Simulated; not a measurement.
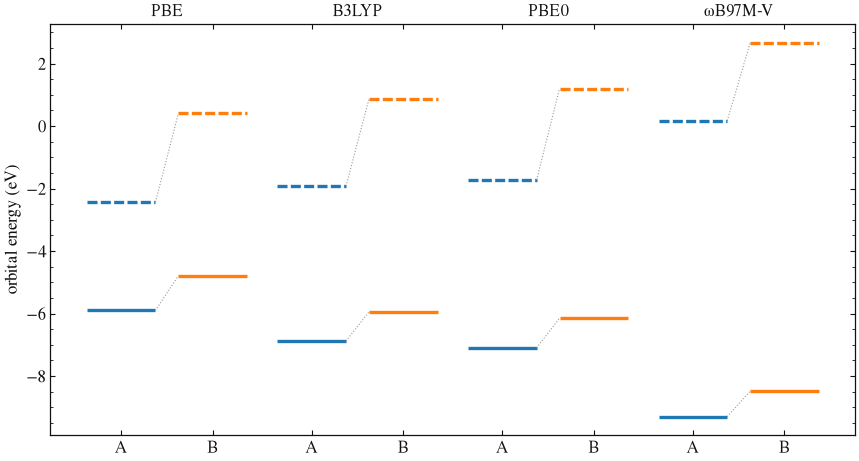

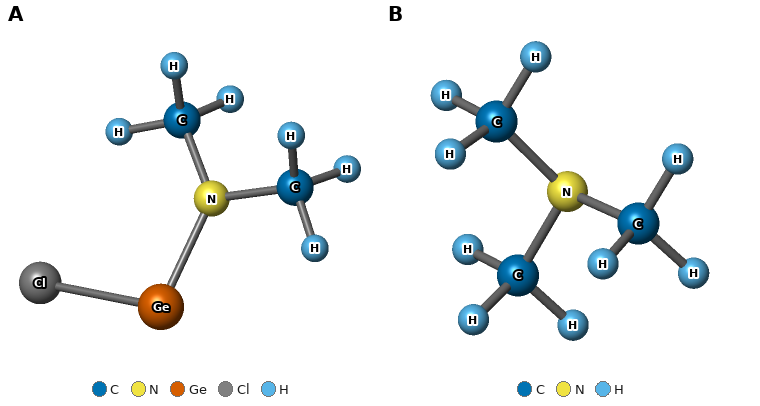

One change: A, C₂H₆ClGeN (SMILES C[N](C)[Ge][Cl]), becomes B, C₃H₉N (SMILES CN(C)C). GeCl (bound through Ge) on N is replaced by CH₃. HOMO (solid) and LUMO (dashed) computed in def2-TZVPP at PBE0-D4/def2-TZVP geometries, both minima by their frequencies, gas phase. Empty levels above zero depend strongly on the basis.

What does the change do to HOMO and LUMO?

PBE: the HOMO rises by 1.11 eV, the LUMO rises by 2.84 eV, and the separation goes from 3.47 to 5.20 eV. B3LYP: the HOMO rises by 0.92 eV, the LUMO rises by 2.78 eV, and the separation goes from 4.95 to 6.81 eV. PBE0: the HOMO rises by 0.95 eV, the LUMO rises by 2.92 eV, and the separation goes from 5.37 to 7.35 eV. ωB97M-V: the HOMO rises by 0.81 eV, the LUMO rises by 2.49 eV, and the separation goes from 9.47 to 11.14 eV.

Do the functionals agree on the effect?

They agree on the direction for both levels; the HOMO shift lies between 0.81 and 1.11 eV and the LUMO shift between 2.49 and 2.92 eV, while the separations themselves differ by up to 6.0 eV between functionals.

Note: one conformer of each flexible molecule.
